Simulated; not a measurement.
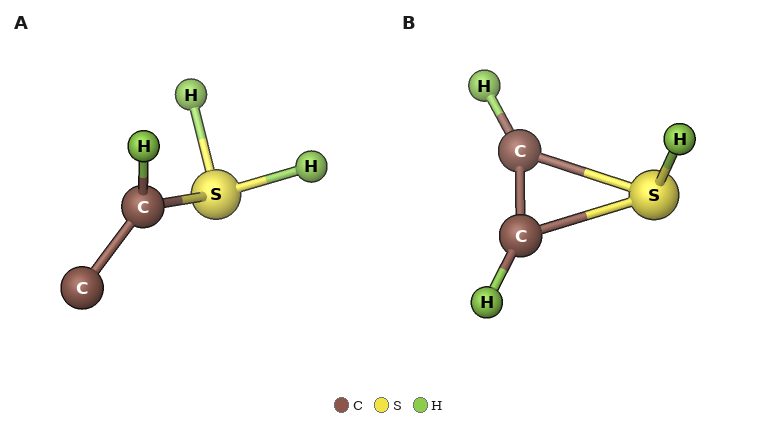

2 stationary structures of one formula. The species has charge +1 and is a spin singlet. Geometries: PBE-D4/def2-SVP. Electronic energies: PBE-D4/def2-SVP, without zero-point energy. No frequency run is at hand to confirm each as a minimum.

Question: Which is lowest in energy, and by how much?

Answer: B is lowest (Cs); A lies 293.3 kJ/mol above it (Cs).

Run times: of two timed runs behind this, the shorter needed 9.5 s of wall time and the longer 16 s, on 2 threads of Intel Xeon Platinum 8375C. Shared hosts; development build.
